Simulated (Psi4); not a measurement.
BH: single-point calculation

The run: single-point calculation of BH (borane(1)), SMILES [BH]. Method and program: MN15/def2-TZVP, RKS (Psi4 1.11).

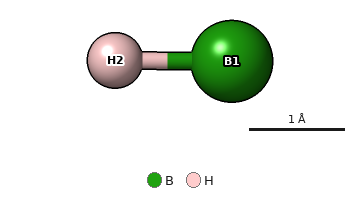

Fig. 1: The structure as given in the input (ball-and-stick view, seen on its broad side; atoms are numbered from 1 in the order of the input). Bond lengths as drawn: B–H 1.23 Å.

### Input (job.py)
```python
import psi4

psi4.set_memory('1600 MB')
psi4.set_num_threads(1)
psi4.core.set_output_file('output.dat', False)

geom = psi4.geometry("""
0 1
B      0.000000     0.000000     0.000000
H      0.000000     0.000000     1.232400
units angstrom
symmetry c1
""")

options = {'puream': True, 'scf_type': 'df', 'dft_radial_points': 99, 'dft_spherical_points': 590, 'df_basis_scf': 'def2-universal-jkfit'}
psi4.set_options(options)

E = psi4.energy('mn15/def2-TZVP')
print(f'total energy {E:.8f} hartree = {E * 27.211386:.5f} eV')
for k, v in sorted(psi4.core.scalar_variables().items()):
    print(f'{k:45s} {v:18.10f}')
```

Machine: 1 thread of Intel Xeon (Sapphire Rapids), 16 GiB of memory available, shared host.

Command:
```bash
python job.py
```

### Log
```
=> Loading Basis Set <=

    Name: DEF2-TZVP
    Role: ORBITAL
    Keyword: BASIS

         ---------------------------------------------------------
                                   SCF
                              RKS Reference
                        1 Threads,   1525 MiB Core
         ---------------------------------------------------------

  ==> Geometry <==

    Molecular point group: c1
    Full point group: C_inf_v

    Geometry (in Angstrom), charge = 0, multiplicity = 1:

       Center              X                  Y                   Z               Mass
    ------------   -----------------  -----------------  -----------------  -----------------
         B            0.000000000000     0.000000000000    -0.103356086618    11.009305360000
         H            0.000000000000     0.000000000000     1.129043913382     1.007825032230

  Running in c1 symmetry.

  Rotational constants: A = ************  B =     12.02123  C =     12.02123 [cm^-1]
  Rotational constants: A = ************  B = 360387.34701  C = 360387.34701 [MHz]
  Nuclear repulsion =    2.146937725860111

  Charge       = 0
  Multiplicity = 1
  Electrons    = 6
  Nalpha       = 3
  Nbeta        = 3

  ==> Algorithm <==

  SCF Algorithm Type is DF.
  DIIS enabled.
  MOM disabled.
  Fractional occupation disabled.
  Guess Type is SAD.
  Energy threshold   = 1.00e-06
  Density threshold  = 1.00e-06
  Integral threshold = 1.00e-12

  ==> Primary Basis <==

  Basis Set: DEF2-TZVP
    Blend: DEF2-TZVP
    Number of shells: 15
    Number of basis functions: 37
    Number of Cartesian functions: 42
    Spherical Harmonics?: true
    Max angular momentum: 3

  ==> DFT Potential <==

   => LibXC <=

    Version 7.1.2

   => Composite Functional: MN15 <=

   MN15 Hybrid Meta-GGA Exchange-Correlation Functional

    Deriv               =              1
    GGA                 =           TRUE
    Meta                =           TRUE

    Exchange Hybrid     =           TRUE
    MP2 Hybrid          =          FALSE

   => Exchange Functionals <=

    1.0000   XC_HYB_MGGA_X_MN15

   => Exact (HF) Exchange <=

    0.4400               HF

   => Correlation Functionals <=

    1.0000   XC_MGGA_C_MN15

   => LibXC Density Thresholds  <==

    XC_MGGA_C_MN15:  1.00E-15
    XC_HYB_MGGA_X_MN15:  1.00E-15

   => Molecular Quadrature <=

    Radial Scheme          =       TREUTLER
    Pruning Scheme         =           NONE
    Nuclear Scheme         =       TREUTLER

    Blocking Scheme        =         OCTREE
    BS radius alpha        =              1
    Pruning alpha          =              1
    Radial Points          =             99
    Spherical Points       =            590
    Total Points           =         113160
    Total Blocks           =            903
    Max Points             =            256
    Max Functions          =             37
    Weights Tolerance      =       1.00E-15

   => Loading Basis Set <=

    Name: DEF2-UNIVERSAL-JKFIT
    Role: JKFIT
    Keyword: DF_BASIS_SCF

  ==> Integral Setup <==

  DFHelper Memory: AOs need 0.001 GiB; user supplied 0.822 GiB.
  SCF_SUBTYPE=INCORE selected. In-core MEM_DF algorithm will be used.
  Using in-core AOs.

  ==> MemDFJK: Density-Fitted J/K Matrices <==

    J tasked:                   Yes
    K tasked:                   Yes
    wK tasked:                   No
    Memory [MiB]:               842
    Algorithm:                 Core
    Schwarz Cutoff:           1E-12
    Mask sparsity (%):       0.0000
    Fitting Condition:        1E-10

   => Auxiliary Basis Set <=

  Basis Set: DEF2-UNIVERSAL-JKFIT
    Blend: DEF2-UNIVERSAL-JKFIT
    Number of shells: 31
    Number of basis functions: 93
    Number of Cartesian functions: 109
    Spherical Harmonics?: true
    Max angular momentum: 4

  Cached 100.0% of DFT collocation blocks in 0.295 [GiB].

  Minimum eigenvalue in the overlap matrix is 1.0866001961E-02.
  Reciprocal condition number of the overlap matrix is 2.4900606576E-03.
    Using symmetric orthogonalization.

  ==> Pre-Iterations <==

  SCF Guess: Superposition of Atomic Densities via on-the-fly atomic UHF (no occupation information).

   -------------------------
    Irrep   Nso     Nmo
   -------------------------
     A         37      37
   -------------------------
    Total      37      37
   -------------------------

  ==> Iterations <==

                           Total Energy        Delta E     RMS |[F,P]|

   @DF-RKS iter SAD:   -24.79491516386618   -2.47949e+01   0.00000e+00
   @DF-RKS iter   1:   -25.25350403427354   -4.58589e-01   3.10979e-03 ADIIS/DIIS
   @DF-RKS iter   2:   -25.26248118268225   -8.97715e-03   8.29207e-04 ADIIS/DIIS
   @DF-RKS iter   3:   -25.26299634949210   -5.15167e-04   1.12008e-04 ADIIS/DIIS
   @DF-RKS iter   4:   -25.26300801824314   -1.16688e-05   1.66065e-05 DIIS
   @DF-RKS iter   5:   -25.26300830300460   -2.84761e-07   2.34141e-06 DIIS
   @DF-RKS iter   6:   -25.26300831007730   -7.07271e-09   3.35048e-07 DIIS
  Energy and wave function converged.

  ==> Post-Iterations <==

   Electrons on quadrature grid:
      Ntotal   =    6.0000000007 ; deviation = 6.963e-10

    Orbital Energies [Eh]
    ---------------------

    Doubly Occupied:

       1A     -6.780083     2A     -0.523194     3A     -0.268147

    Virtual:

       4A     -0.061161     5A     -0.061161     6A      0.113237
       7A      0.156434     8A      0.188643     9A      0.202161
      10A      0.202161    11A      0.425423    12A      0.425423
      13A      0.442444    14A      0.442444    15A      0.487050
      16A      0.689789    17A      0.767796    18A      0.893350
      19A      0.913219    20A      0.913219    21A      1.472628
      22A      1.472628    23A      1.676569    24A      1.676569
      25A      1.688185    26A      1.688185    27A      1.712107
      28A      1.736674    29A      1.736674    30A      1.756252
      31A      1.756252    32A      1.908360    33A      2.303688
      34A      2.303688    35A      2.661662    36A      2.842655
      37A     13.050540

    Final Occupation by Irrep:
              A
    DOCC [     3 ]
    NA   [     3 ]
    NB   [     3 ]

  @DF-RKS Final Energy:   -25.26300831007730

   => Energetics <=

    Nuclear Repulsion Energy =              2.1469377258601106
    One-Electron Energy =                 -37.2182667224035271
    Two-Electron Energy =                  12.2506742244837987
    DFT Exchange-Correlation Energy =      -2.4423535380176853
    Empirical Dispersion Energy =           0.0000000000000000
    VV10 Nonlocal Energy =                  0.0000000000000000
    Total Energy =                        -25.2630083100773000

Computation Completed

Properties will be evaluated at   0.000000,   0.000000,   0.000000 [a0]

Properties computed using the SCF density matrix

 Multipole Moments:

 ------------------------------------------------------------------------------------
     Multipole            Electronic (a.u.)      Nuclear  (a.u.)        Total (a.u.)
 ------------------------------------------------------------------------------------

 L = 1.  Multiply by 2.5417464519 to convert [e a0] to [Debye]
 Dipole X            :         -0.0000000            0.0000000           -0.0000000
 Dipole Y            :          0.0000000            0.0000000            0.0000000
 Dipole Z            :         -0.5555743            1.1570103            0.6014360
 Magnitude           :                                                    0.6014360

 ------------------------------------------------------------------------------------

	total time  =          3 seconds =       0.05 minutes
```

### Standard output
```
total energy -25.26300831 hartree = -687.44147 eV
CURRENT ENERGY                                    -25.2630083101
CURRENT REFERENCE ENERGY                          -25.2630083101
DD SOLVATION ENERGY                                 0.0000000000
DFT FUNCTIONAL TOTAL ENERGY                       -25.2630083101
DFT TOTAL ENERGY                                  -25.2630083101
DFT VV10 ENERGY                                     0.0000000000
DFT XC ENERGY                                      -2.4423535380
GRID ELECTRONS ALPHA                                3.0000000003
GRID ELECTRONS BETA                                 3.0000000003
GRID ELECTRONS TOTAL                                6.0000000007
NUCLEAR REPULSION ENERGY                            2.1469377259
ONE-ELECTRON ENERGY                               -37.2182667224
PCM POLARIZATION ENERGY                             0.0000000000
PE ENERGY                                           0.0000000000
SCF ITERATION ENERGY                              -25.2630083101
SCF ITERATIONS                                      6.0000000000
SCF TOTAL ENERGY                                  -25.2630083101
TWO-ELECTRON ENERGY                                12.2506742245
XC GRID RADIAL POINTS                              99.0000000000
XC GRID SPHERICAL POINTS                          590.0000000000
XC GRID TOTAL POINTS                           113160.0000000000
```

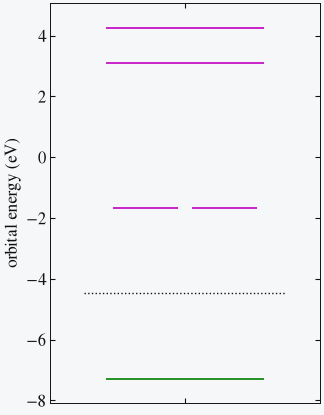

Fig. 2: Orbital energies near the frontier; the dotted line parts filled from empty levels, and levels within 0.02 eV of each other stand side by side. Highest filled −7.30 eV, lowest empty −1.66 eV, 5.64 eV apart.

### Key numbers

| quantity | value |
| --- | --- |
| outcome | converged |
| total energy | −25.263008 hartree |
| basis functions | 37 |
| HOMO | −7.30 eV |
| LUMO | −1.66 eV |
| dipole moment | 1.53 D |
| wall time | 5.4 s |
| peak memory | 0.51 GiB |
